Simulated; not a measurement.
# Se on the Os(0001) surface

Se atoms on one face of an Os(0001) slab of four planes, one for every four atoms of the outermost plane. The atoms were relaxed with r²SCAN. Deeper planes are drawn paler.

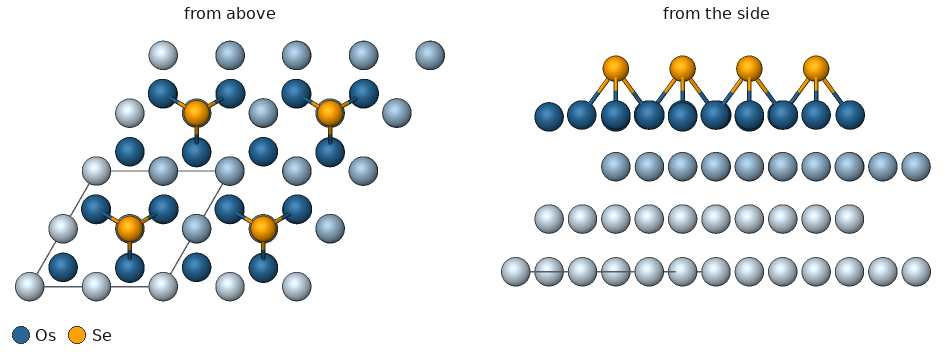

Each Se sits in a hollow between three atoms, 1.92 Å above the outermost plane of Os, with Se–Os distances of 2.49 Å. An atom of the second plane lies straight below, which makes it the hcp hollow. Whether another site would be lower in energy isn't told by this run.

The run (relaxation of atoms and DOS, r2SCAN, Os16Se, 17 atoms, k-mesh 7×7×1, cutoff 500 eV) took 8.3 min on 4 threads of Arm Neoverse V1, shared host.
